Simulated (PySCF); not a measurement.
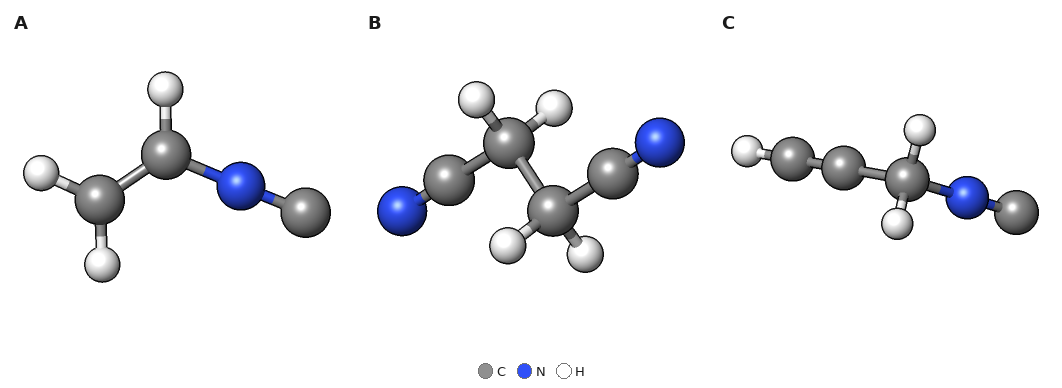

Source: calculation with PySCF.

```xyz
8
charge 0, multiplicity 1
C     2.5832    0.0694    0.3770
N     1.4975   -0.3168    0.2314
C     0.1769   -0.7668    0.0538
C    -0.7349    0.3547   -0.0913
C    -1.4498    1.3063   -0.2081
H    -0.1075   -1.3679    0.9265
H     0.1395   -1.3952   -0.8448
H    -2.0959    2.1258   -0.3136
```

Question: Which picture belongs to the input above?

Answer: C. The file holds C4H3N, `[C-]#[N+]CC#C`.

Run times: 3 timed runs behind this (inputs of 7 to 10 atoms) took 4.4 to 13 s of wall time each, on one thread (processor not recorded).
